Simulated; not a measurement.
# Amorphous Ge₂₇Se₅₃: pair distribution functions

Amorphous Ge₂₇Se₅₃ at 4.33 g/cm³. 80 atoms were held at 1500 K for 1.05 ps with the machine-learned potential MACE-MP-0b2 and cooled to 300 K within 4 ps, which gives the atoms little time to settle. After that the atoms were relaxed with PBE+D3(BJ) in the fixed cell. g(r) compares the number of pairs at each distance with that of a uniform spread of atoms; distances are smeared by 0.07 Å.

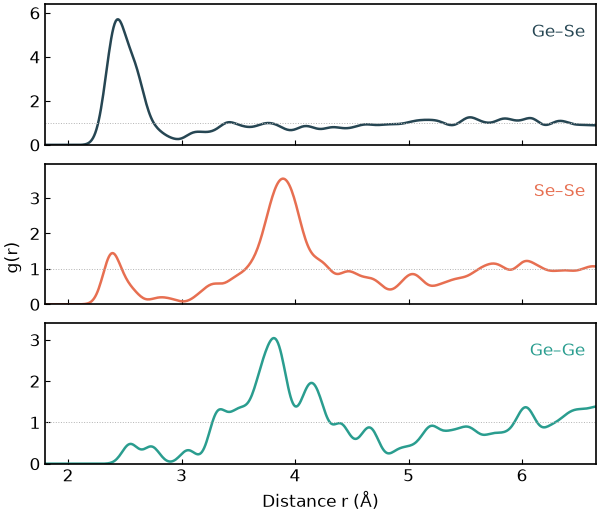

g(r) of Ge–Se peaks at 2.5 Å. Counted to 3.0 Å, a Ge atom has 3.4 Se neighbours on average, and 0.1 Å less or more makes that 3.3 or 3.5. The curves end at 6.7 Å, half the width of the periodic box.

Values given without a source come from calculations.

The run (relaxation of atoms, PBE+D3(BJ), Ge27Se53, 80 atoms, k-mesh 1×1×1, cutoff 420 eV) took 7.2 min on 8 threads of Intel Xeon Platinum 8259CL at 2.50GHz (Skylake/Cascade Lake), shared host.
